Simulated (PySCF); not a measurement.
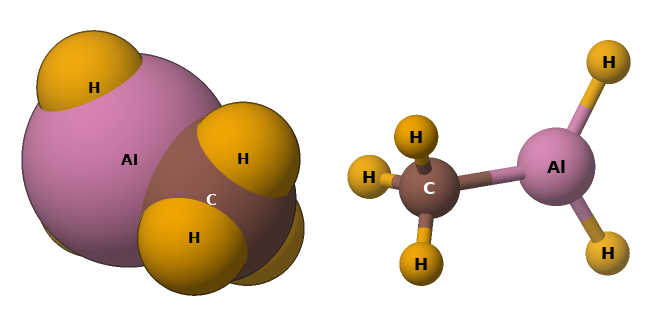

Figure drawn from computed geometries.

The same structure drawn twice, from different directions.

Describe the molecule.

It has 7 atoms: 1 carbon, 5 hydrogen and 1 aluminium (CH5Al). SMILES: `[CH3][AlH2]`. Coordination: 1 Al trigonal planar; 1 C tetrahedral.

Cost: the PBE0-D3(BJ)/def2-SVP geometry optimisation behind this (7 atoms in its input) took 4.3 s on one thread (processor not recorded).
